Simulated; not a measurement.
**Run report: PaTe, single-point calculation**

System: PaTe (4 atoms in the cell).
Method: DFT, PBE, plane waves, PAW, Ueff = 4 eV on Te g.

The structure was built on a prototype by a generator; it need not be a known phase.

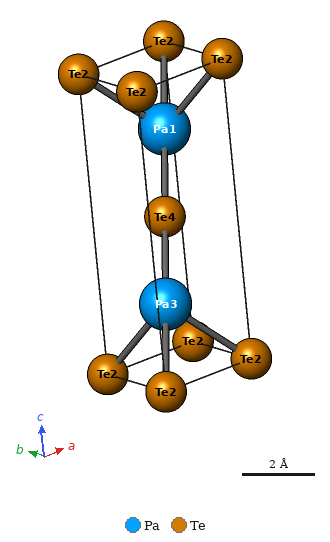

**Figure 1.** The structure (ball-and-stick view of the reduced cell, seen slightly off an axis; atoms are numbered from 1 in the order of the input). Near neighbours in the crystal (not all of them lie inside the picture): Pa has 6 Te at 3.09 Å; Te has 6 Pa at 3.09 Å.

## The input
```yaml
crystal:
  lattice:
    - [2.025294494511, -1.169304321809, 8.083919718602]
    - [-2.025294494511, -1.169304321809, 8.083919718602]
    - [0.0, -4.677217286591, 8.083919718509]
  atoms:
    - { symbol: Pa, position: [0.5, 0.5, 0.75], spin: 2.0 }
    - { symbol: Te, position: [-2.271333333407e-07, -2.271333333407e-07, 1.13566666706e-07] }
    - { symbol: Pa, position: [0.5, 0.5, 0.25], spin: -2.0 }
    - { symbol: Te, position: [2.271333333499e-07, 2.271333333499e-07, 0.4999998864333] }
basis:
  ecutwfc: 420
  ecutrho_ratio: 4
kpoints:
  mp_grid: { grid: [10, 10, 5] }
hamiltonian:
  xc: pbe
  hubbard: { sites: [{ species: Te, l: g, u_eff: 4.0 }] }
scf:
  occupations: { method: gaussian, width: 0.05 }
  max_iter: 60
output:
  forces: true
  stress: true
magnetization:
  spin_polarized: true
```

Command:
```bash
dft run input.yaml --threads 2 --pin off --max-ram 3072MiB --backend cpu --events-out ev --progress --plain --runs-dir out
```

## Log
```
Error: YAML parse error: error: line 18 column 12: hamiltonian.hubbard: unknown variant `g`, expected one of `s`, `p`, `d`, `f`
  --> <input>:18:12
   |
16 | hamiltonian:
17 |   xc: pbe
18 |   hubbard: { sites: [{ species: Te, l: g, u_eff: 4.0 }] }
   |            ^ hamiltonian.hubbard: unknown variant `g`, expected one of `s`, `p`, `d`, `f`
19 | scf:
20 |   occupations: { method: gaussian, width: 0.05 }
   |
```

## Outcome

- outcome: refused by the program
- space group (tolerance 0.01 Å): R-3m (166)
- hardware: 2 threads of Intel Xeon (Sapphire Rapids), 10 GiB of memory available, shared host

## Diagnosis

A setting was made wrong on purpose: a U on a shell that isn't there (`hamiltonian.hubbard`). The program refused the input: “YAML parse error: error: line 18 column 12: hamiltonian.hubbard: unknown variant `g`, expected one of `s`, `p`, `d`, `f` --> <input>:18:12 | 16 | hamiltonian: 17 | xc: pbe 18 | hubbard: { sites: [{ species: Te, l: g, u_eff: 4.0 }] } | ^ hamiltonian.hubbard: unknown variant `g`, expected one of `s`, `p`, `d`, `f` 19 | …”

Timing: the run behind this (4 atoms in its input) lasted 0.02 s of wall time on 2 threads of Intel Xeon Platinum 8488C (Sapphire Rapids). The machine was shared with other jobs. The program was a development build.
